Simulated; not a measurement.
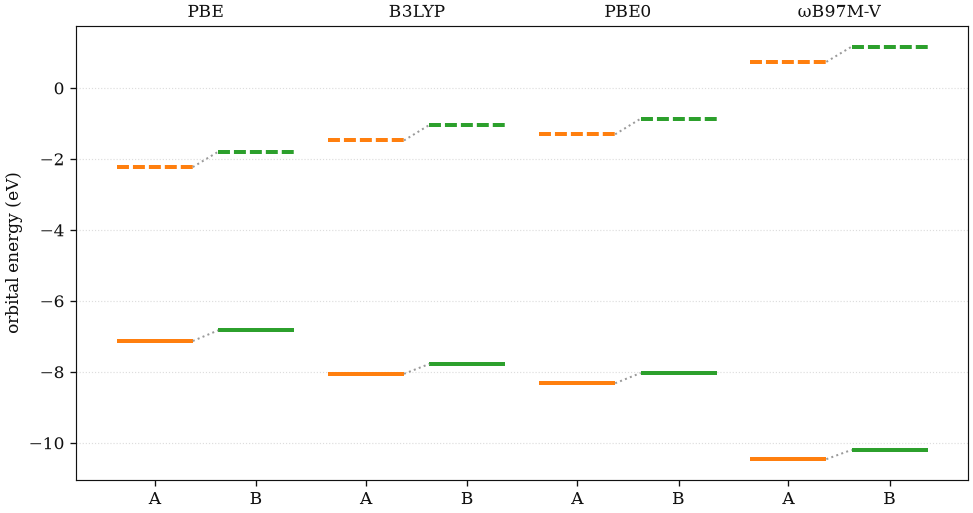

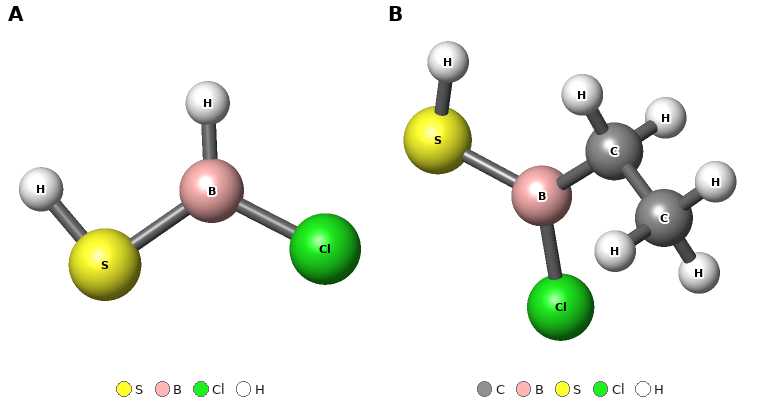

One change: A, BH₂SCl (SMILES SBCl), becomes B, C₂H₆BClS (SMILES CCB(S)Cl). H on B is replaced by C₂H₅. HOMO (solid) and LUMO (dashed) computed in def2-TZVPP at PBE0-D4/def2-TZVP geometries, both minima by their frequencies, gas phase. Empty levels above zero depend strongly on the basis.

Q: What does the change do to HOMO and LUMO?

A: PBE: the HOMO rises by 0.30 eV, the LUMO rises by 0.43 eV, and the separation goes from 4.90 to 5.03 eV. B3LYP: the HOMO rises by 0.28 eV, the LUMO rises by 0.44 eV, and the separation goes from 6.58 to 6.73 eV. PBE0: the HOMO rises by 0.29 eV, the LUMO rises by 0.44 eV, and the separation goes from 7.02 to 7.17 eV. ωB97M-V: the HOMO rises by 0.26 eV, the LUMO rises by 0.43 eV, and the separation goes from 11.20 to 11.36 eV.

Q: Do the functionals agree on the effect?

A: They agree on the direction for both levels; the HOMO shift lies between 0.26 and 0.30 eV and the LUMO shift between 0.43 and 0.44 eV, while the separations themselves differ by up to 6.3 eV between functionals.

Note: one conformer of each flexible molecule.
